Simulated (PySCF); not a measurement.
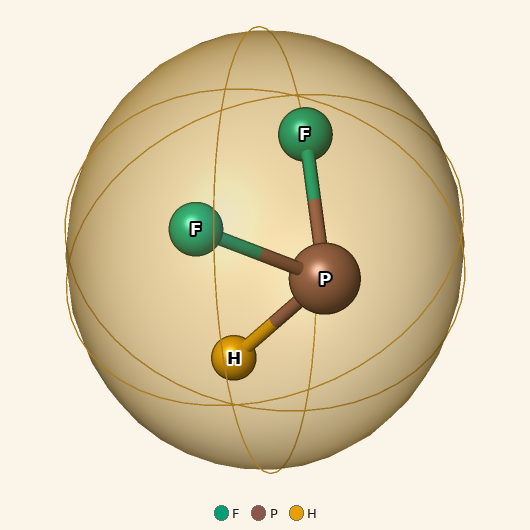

The ellipsoid shows the static dipole polarisability: its half-axes are proportional to the principal values. Geometry: a frame of a GFN2-xTB molecular-dynamics simulation, not a minimum. Level of theory: PBE0/def2-SVPD (PySCF 2.14.0).

### How large and how anisotropic is the polarisability?

Principal values 24.9, 26.3, 29.5 bohr³; mean 26.9 bohr³ (3.99 Å³); anisotropy 4.1 bohr³, so the longest axis is 1.18 times the shortest.

Timing: the TDDFT PBE0/def2-SVPD run behind this (4 atoms in its input) needed 1.8 s (wall time) on one thread of Arm Neoverse V1, with a peak memory of 0.33 GiB. The host was shared with other jobs, which can slow a run.
